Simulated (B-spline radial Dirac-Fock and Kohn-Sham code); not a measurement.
Atomic Fr, M1 (3s) edge at 4652.0 eV. The calculation used the first Born approximation on oscillator strengths in a Dirac–Hartree–Slater potential with a Latter tail, continuum alone (no white lines or fine structure) (a B-spline radial code).

Predict the main features of the following plot. Energy-differential cross section of an inner-shell edge in electron energy loss, for the beam voltage and collection angle in the key.

The spectrum shows a delayed maximum about 15 eV above the edge: 0.0033 b/eV just above threshold, 0.0036 b/eV at most and 0.0028 b/eV 300 eV higher, for 300 kV, 5 mrad. Integrated over the first 100 eV that is 0.344 b.

Here it is:

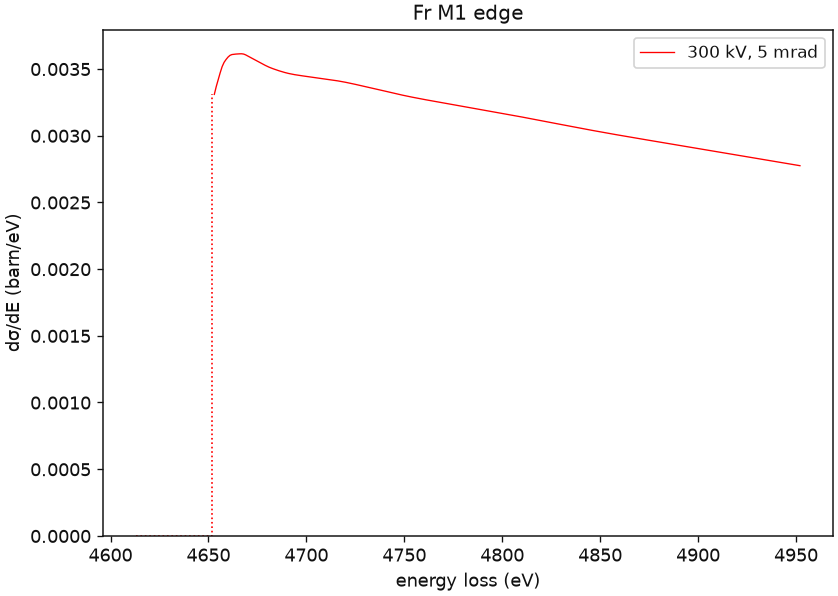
